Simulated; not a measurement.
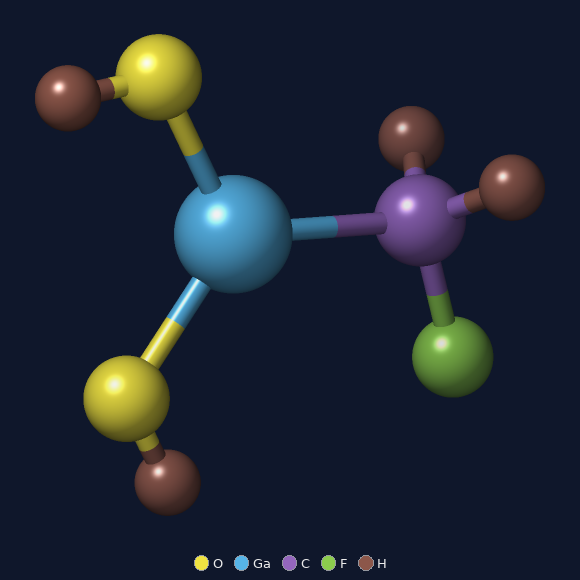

Rendered structure (ball-and-stick style).

Computed geometry: PBE0-D4/def2-TZVP optimisation. No frequency run is at hand to confirm it as a minimum.

Question: What is the molecular formula?

Answer: CH₄FGaO₂, 9 atoms: 1 carbon, 4 hydrogen, 1 fluorine, 1 gallium and 2 oxygen.

Question: Count the bonded pairs by element.

Answer: 2 Ga–O, 2 O–H, 2 C–H, 1 C–Ga, 1 C–F.

Question: What is its SMILES?

Answer: [OH][Ga]([OH])[CH2]F

The parts below concern this one geometry. Atoms keep their numbers from picture to picture.

**Shape**

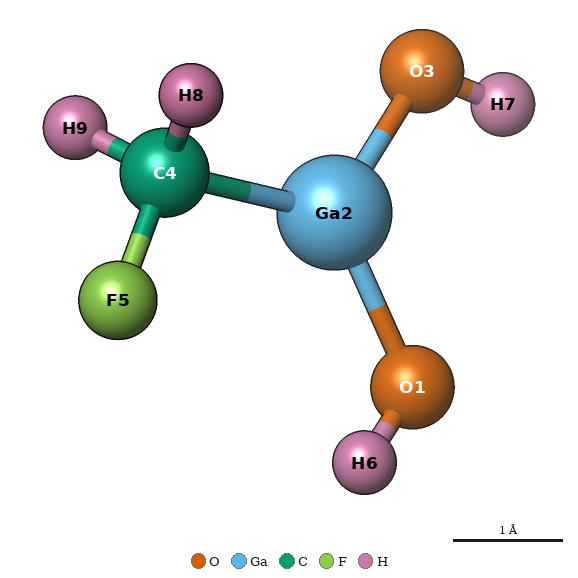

No frequency run is at hand to confirm it as a minimum.

Give these bond angles: Ga2–O1–H6, O1–Ga2–O3, O1–Ga2–C4, O3–Ga2–C4, Ga2–O3–H7, Ga2–C4–F5, Ga2–C4–H8, F5–C4–H8.

```
    angle  degrees
Ga2–O1–H6    113.8
O1–Ga2–O3    114.5
O1–Ga2–C4    124.5
O3–Ga2–C4    121.0
Ga2–O3–H7    113.1
Ga2–C4–F5    109.6
Ga2–C4–H8    111.3
 F5–C4–H8    108.4
```

**Charges**

The questions are on Mulliken charges. No frequency run is at hand to confirm it as a minimum. Method: RKS B3LYP-D4/def2-TZVPP.

Question: Which atom carries the highest charge (most positive or least negative)?

Answer: Ga2 (0.58 e).

Question: And the lowest?

Answer: O3 (−0.43 e).

List the Mulliken charges.

| atom | value (e) |
| --- | --- |
| O1 | −0.41 |
| Ga2 | 0.58 |
| O3 | −0.43 |
| C4 | −0.07 |
| F5 | −0.25 |
| H6 | 0.18 |
| H7 | 0.19 |
| H8 | 0.11 |
| H9 | 0.11 |

**Dipole moment**

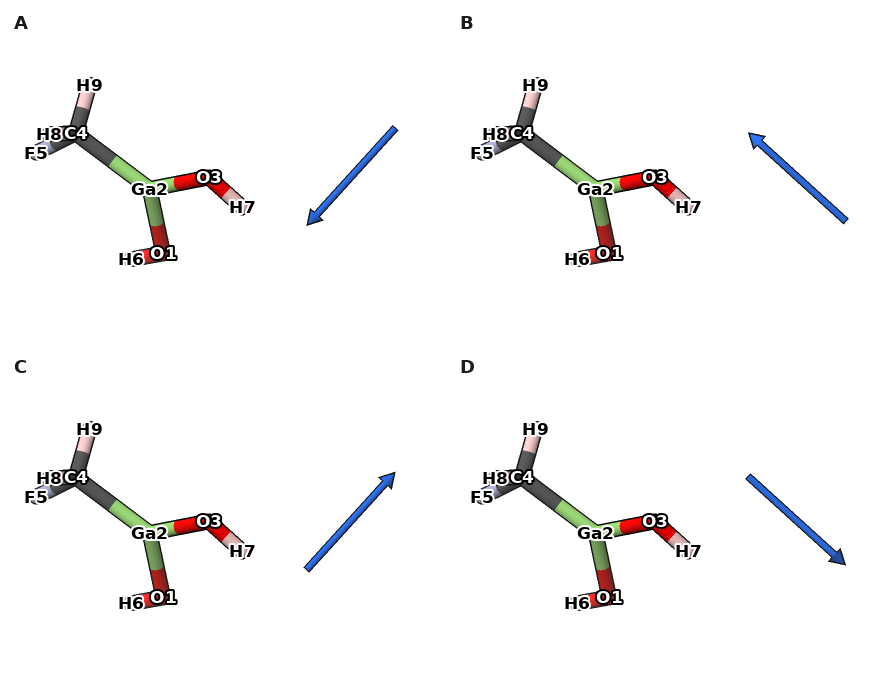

The same molecule four times, each with an arrow. No frequency run is at hand to confirm it as a minimum. Level of theory: RKS PBE-D4/def2-TZVPP.

Question: Which arrow points along the dipole moment, from the negative to the positive end?

Answer: B. The dipole moment is 0.63 D; it points from the side of H7 to the side of H8, H9 (the outermost atoms at the two ends).

**Electronic properties**

No frequency run is at hand to confirm it as a minimum. Properties computed with RKS PBE0-D4/def2-TZVPP.

What does the calculation give?

- HOMO energy (Kohn–Sham orbital): −8.40 eV
- LUMO energy (Kohn–Sham orbital): −0.36 eV
- HOMO–LUMO gap: 8.03 eV
- dispersion correction: −12.6 kJ/mol

Mulliken values depend strongly on the basis set and can even reverse the polarity of a bond.

Wall times with 9 atoms in the input: PBE-D4/def2-TZVPP single point, 1.9 s; PBE0-D4/def2-TZVPP single point, 2.4 s; B3LYP-D4/def2-TZVPP single point, 3.6 s; PBE0-D4/def2-TZVP relaxation, 20 s. They ran on 4 threads of Arm Neoverse V2. Launch command: `dft run in.yaml --threads 4 --pin off --events-out ev --progress --plain --max-ram 10444MiB`. The times give a sense of scale, and aren't a controlled comparison. The hosts were shared with other jobs. The program was a development build.
